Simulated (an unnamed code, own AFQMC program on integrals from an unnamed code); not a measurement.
# SiGeH (doublet): quantum Monte Carlo beside coupled cluster at scale of all distances = 0.893, cc-pVDZ, part 2 of 2

unnamed code, Gaussian basis, and an in-house AFQMC program on its integrals; all values are calculated; cc-pVDZ, frozen cores.

### Step 13. Phaseless AFQMC, CISD trial on UHF (settings varied)

It reads the integrals that the CCSD(T) run on this determinant wrote.

On the command line:

```
> afqmc ham --method phaseless --trial cisd --walkers 20 --populations 1 --least-time 40 --time-step 0.01 --steps-per-block 50 --equilibration-blocks 6 --max-blocks 40 --target-error 0.00072 --factor-cut 0.001 --start spin_pure --seed 1960 --release-times 0.5,1,2 --release-step 0.02 --release-every 2 --taylor-order 6
```

The log of the run:

```text
orbitals 31  electrons 5 4  factors 149 of 558
reference energy -2364.72039571 Eh
CCSD correlation -0.17656931 Eh in 12 cycles, weight of the determinant in the CISD state 0.8565
energy of the start -2364.894811 Eh
 block  time / (1/Eh)  mean weight  energy / Eh
     1     0.500  0.9999  -2364.895322
     2     1.000  0.9963  -2364.898605
     3     1.500  1.0003  -2364.896806
     4     2.000  1.0005  -2364.904288
     5     2.500  1.0030  -2364.900921
     6     3.000  0.9937  -2364.902988
     7     3.500  1.0016  -2364.904064
     8     4.000  0.9995  -2364.904103
     9     4.500  1.0012  -2364.900821
    10     5.000  0.9987  -2364.904040
    11     5.500  1.0033  -2364.905189
    12     6.000  1.0017  -2364.901415
    13     6.500  0.9945  -2364.900714
    14     7.000  0.9939  -2364.900394
    15     7.500  0.9972  -2364.900102
    16     8.000  1.0001  -2364.899013
    17     8.500  0.9926  -2364.903536
    18     9.000  0.9943  -2364.904971
    19     9.500  1.0000  -2364.902720
    20    10.000  1.0032  -2364.916249
    21    10.500  0.9959  -2364.909244
    22    11.000  1.0022  -2364.903112
    23    11.500  0.9998  -2364.911195
    24    12.000  0.9943  -2364.900065
    25    12.500  1.0000  -2364.903120
    26    13.000  1.0001  -2364.904728
    27    13.500  1.0090  -2364.908625
    28    14.000  1.0063  -2364.911023
    29    14.500  1.0033  -2364.903566
    30    15.000  0.9965  -2364.905036
    31    15.500  0.9970  -2364.909284
    32    16.000  1.0033  -2364.902916
    33    16.500  0.9954  -2364.905243
    34    17.000  1.0053  -2364.900613
    35    17.500  1.0008  -2364.908386
    36    18.000  1.0025  -2364.907492
    37    18.500  0.9968  -2364.895858
    38    19.000  1.0002  -2364.898478
    39    19.500  0.9976  -2364.908977
    40    20.000  1.0041  -2364.901302
    41    20.500  0.9991  -2364.900211
    42    21.000  1.0011  -2364.904470
    43    21.500  0.9919  -2364.905305
    44    22.000  1.0015  -2364.908697
    45    22.500  1.0027  -2364.907650
    46    23.000  1.0009  -2364.909924
blocks merged  error / Eh  count
     1  0.000661  40
     2  0.000733  20
     4  0.000735  10
released: time / (1/Eh)  energy / Eh  error  mean overlap
  0.50  -2364.905483  0.000733  0.9787
  1.00  -2364.904701  0.001008  1.0057
  2.00  -2364.907110  0.001287  0.9551
energy -2364.904550 +/- 0.000733 Eh
```

Energy -64352.3311 ± 0.0199 eV. The run doesn't count as converged. Caveats: constraint bias not in the error; error not settled.

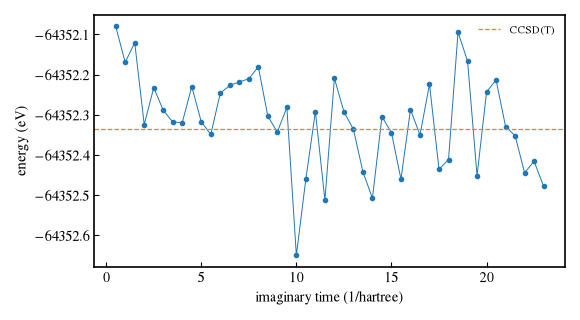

Block energies along the walk.

### Step 14. Phaseless AFQMC, first-order trial on UHF (settings varied)

It reads the integrals that the CCSD(T) run on this determinant wrote.

On the command line:

```
> afqmc ham --method phaseless --trial mp1 --walkers 10 --populations 1 --least-time 40 --time-step 0.0025 --steps-per-block 25 --equilibration-blocks 160 --max-blocks 640 --target-error 0.00072 --factor-cut 1e-05 --start spin_pure --seed 8801 --taylor-order 8
```

The log of the run:

```text
orbitals 31  electrons 5 4  factors 236 of 558
reference energy -2364.72039571 Eh
CCSD correlation -0.17658173 Eh in 12 cycles, weight of the determinant in the CISD state 0.8565
energy of the start -2364.868305 Eh
 block  time / (1/Eh)  mean weight  energy / Eh
     1     0.062  1.0006  -2364.869948
     2     0.125  0.9995  -2364.871162
     3     0.188  0.9989  -2364.873030
     4     0.250  0.9989  -2364.874561
     5     0.312  0.9989  -2364.876894
     6     0.375  0.9995  -2364.878024
     7     0.438  0.9991  -2364.878006
     8     0.500  0.9992  -2364.878237
     9     0.562  1.0002  -2364.879768
    10     0.625  0.9999  -2364.879333
    21     1.312  1.0006  -2364.883976
    41     2.562  1.0001  -2364.899082
    61     3.812  0.9981  -2364.891022
    81     5.062  1.0001  -2364.922588
   101     6.312  0.9983  -2364.895135
   121     7.562  1.0003  -2364.891334
   141     8.812  1.0023  -2364.889062
   161    10.062  1.0004  -2364.905071
   181    11.312  1.0001  -2364.897913
   201    12.563  1.0002  -2364.903322
   221    13.812  1.0003  -2364.914389
   241    15.062  0.9989  -2364.904401
   261    16.312  1.0014  -2364.904420
   281    17.562  1.0005  -2364.897683
   301    18.812  0.9982  -2364.895327
   321    20.062  1.0017  -2364.901549
   341    21.312  1.0025  -2364.903783
   361    22.562  0.9984  -2364.913504
   381    23.812  0.9991  -2364.909124
   401    25.062  0.9983  -2364.917188
   421    26.312  1.0019  -2364.925752
   441    27.562  1.0016  -2364.893932
   461    28.813  1.0007  -2364.888436
   481    30.063  1.0007  -2364.894574
   501    31.312  1.0008  -2364.900937
   521    32.562  1.0007  -2364.931624
   541    33.812  1.0000  -2364.907156
   561    35.062  1.0007  -2364.950177
   581    36.312  1.0009  -2364.901779
   601    37.562  0.9987  -2364.902440
   621    38.812  0.9995  -2364.908859
   641    40.062  1.0004  -2364.911542
   661    41.312  1.0007  -2364.905297
   681    42.562  1.0004  -2364.906992
   701    43.812  0.9987  -2364.923860
   721    45.062  1.0000  -2364.912670
   741    46.312  0.9999  -2364.908508
   761    47.562  1.0001  -2364.898080
   781    48.812  0.9993  -2364.916611
blocks merged  error / Eh  count
     1  0.000576  640
     2  0.000738  320
     4  0.000951  160
     8  0.001196  80
    16  0.001444  40
    32  0.001550  20
    64  0.001105  10
energy -2364.907424 +/- 0.001550 Eh
```

Energy -64352.4094 ± 0.0422 eV. Caveats: constraint bias not in the error; error above the target.

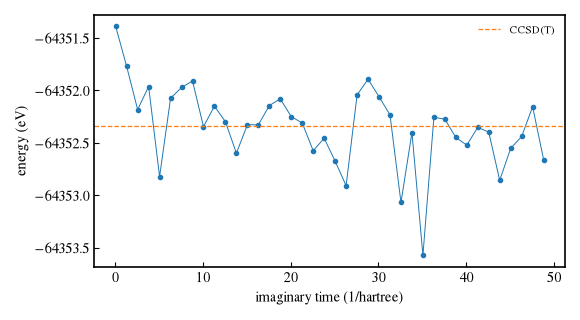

Block energies along the walk.

### Step 15. AFQMC on the ladder

On the UHF determinant, counted from CCSDT(Q) (a yardstick, not exact):

```csv
level,energy (eV),from CCSDT(Q) (meV),statistical error (meV)
HF,-64347.3201,+5068.9,
MP2,-64351.2812,+1107.7,
CCSD,-64352.1251,+263.8,
CCSD(T),-64352.3358,+53.1,
CCSDT(Q),-64352.3889,0.0,
"Free-projection AFQMC, CISD trial, step 0.03, 60 walkers",-64352.3848,+4.1,19.8
"Phaseless AFQMC, first-order trial, step 0.0025, 10 walkers",-64352.4094,-20.4,42.2
```

The functionals' totals stand on their own zeros and serve differences with other points: PBE -64394.914 eV; r2SCAN -64406.422 eV; PBE0 -64397.040 eV; B3LYP -64409.291 eV; wB97M-V -64403.767 eV; B2PLYP -64392.632 eV.

### Step 16. Outcome

This closing draws on all 2 parts.

| quantity | value |
| --- | --- |
| CCSD(T) on UHF from CCSDT(Q) | +53.1 meV |
| Free-projection AFQMC, CISD trial on UHF from CCSDT(Q) | +4.1 ± 19.8 meV |

What this shows: Free projection has no constraint; at the last time it gives +4.1 ± 19.8 meV, and from a start that isn't spin pure other spins can mix in. Error bars are statistical and leave out the constraint, the time step and what remains of the start.
